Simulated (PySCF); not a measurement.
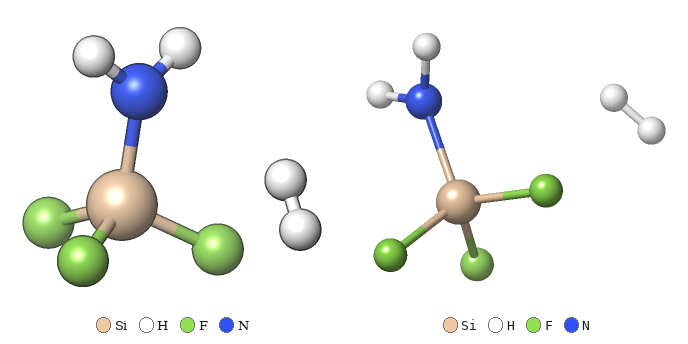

The picture comes from a calculation with PySCF.

Both panels show the same species.

Identify the structure.

The species is F₃H₄NSi. Judged by distances it falls into 2 fragments: F3H2NSi, H2. Coordination, clear cases only: 1 Si tetrahedral.

Time and hardware: the PBE0-D4/def2-TZVP run behind this (9 atoms in its input) took 3.9 min (wall time) on 4 threads of Arm Neoverse V2. The host was shared with other jobs, which can slow a run.
